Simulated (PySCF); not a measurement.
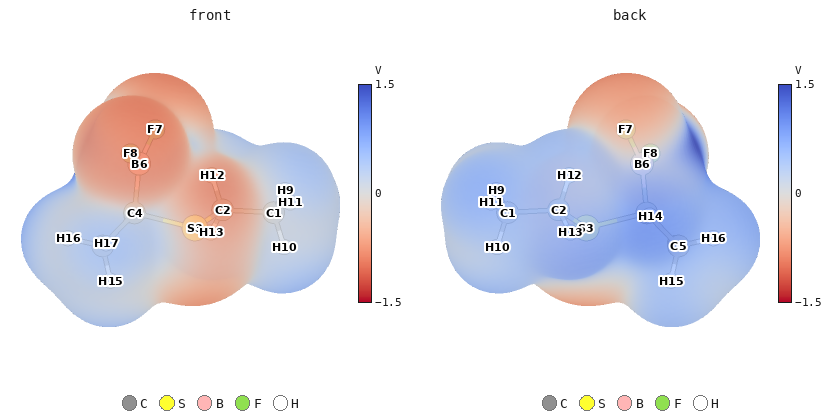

The picture shows: C4H9BF2S. The molecular electrostatic potential painted on the density surface at 0.001 e/bohr³, seen from the front and from behind; red is negative and blue positive.

Geometry: GFN2-xTB.

Method: CAM-B3LYP/def2-SVPD, SCF density, gas phase (PySCF 2.14.0).

```json
{"atom": "C", "x (Å)": "2.8407", "y (Å)": "0.5139", "z (Å)": "0.2211"}
{"atom": "C", "x (Å)": "1.4707", "y (Å)": "0.1400", "z (Å)": "-0.3108"}
{"atom": "S", "x (Å)": "0.3378", "y (Å)": "-0.2103", "z (Å)": "1.0893"}
{"atom": "C", "x (Å)": "-1.2839", "y (Å)": "-0.3741", "z (Å)": "0.1660"}
{"atom": "C", "x (Å)": "-2.1801", "y (Å)": "-1.3722", "z (Å)": "0.8784"}
{"atom": "B", "x (Å)": "-1.6155", "y (Å)": "1.1539", "z (Å)": "0.2906"}
{"atom": "F", "x (Å)": "-1.1495", "y (Å)": "2.0544", "z (Å)": "-0.5655"}
{"atom": "F", "x (Å)": "-2.2937", "y (Å)": "1.6669", "z (Å)": "1.3007"}
{"atom": "H", "x (Å)": "2.7763", "y (Å)": "1.4083", "z (Å)": "0.8356"}
{"atom": "H", "x (Å)": "3.2481", "y (Å)": "-0.2918", "z (Å)": "0.8271"}
{"atom": "H", "x (Å)": "3.5176", "y (Å)": "0.7066", "z (Å)": "-0.6083"}
{"atom": "H", "x (Å)": "1.0398", "y (Å)": "0.9565", "z (Å)": "-0.8885"}
{"atom": "H", "x (Å)": "1.5184", "y (Å)": "-0.7622", "z (Å)": "-0.9222"}
{"atom": "H", "x (Å)": "-1.0189", "y (Å)": "-0.7286", "z (Å)": "-0.8300"}
{"atom": "H", "x (Å)": "-1.6828", "y (Å)": "-2.3353", "z (Å)": "0.9706"}
{"atom": "H", "x (Å)": "-3.1006", "y (Å)": "-1.5021", "z (Å)": "0.3128"}
{"atom": "H", "x (Å)": "-2.4315", "y (Å)": "-1.0119", "z (Å)": "1.8726"}
```

Describe the electrostatic potential map.

Answer. The most negative region (about −0.9 V, or −21 kcal/mol for a unit charge) lies over F8, the most positive (about +1.3 V, or +30 kcal/mol for a unit charge) over B6.

The TDDFT CAM-B3LYP/def2-SVPD run behind this (17 atoms in its input) took 76 s of wall time on one thread of Arm Neoverse V1, with a peak memory of 1.1 GiB. The host was shared, so the time is rough.
